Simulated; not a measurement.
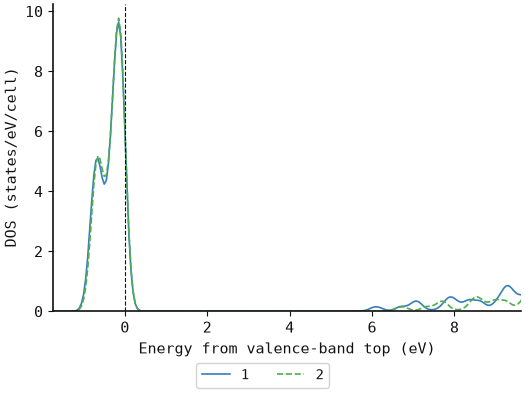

Total densities of states of NaF, space group I-4m2 (No. 119), 2 atoms in the cell, zincblende type, epitaxial (xy) strain −2.9%, by two methods on the same cell. The curves are built from the levels of the k mesh with Gaussians 0.3 eV wide, which also blur the band edges. Each is counted from its own valence-band top.

### Which curve is which? The methods: PBE, r2SCAN.

1 is PBE; 2 is r2SCAN. PBE gives a gap of 5.62 eV and r2SCAN gives a gap of 6.25 eV.

Settings. PBE: DFT, PBE, plane waves, PAW, no spin polarisation, 8×8×8 k mesh, 420 eV cutoff, Fermi-Dirac smearing of 0.02 eV. r2SCAN: DFT, r2SCAN, plane waves, PAW, no spin polarisation, 8×8×8 k mesh, 500 eV cutoff.

Wall-clock times with 2 atoms in the input: PBE single point, 0.74 s; r2SCAN single point, 1.4 s. They ran on 4 threads (processor not recorded). Each time covers all that its run computed. The program was a development build.
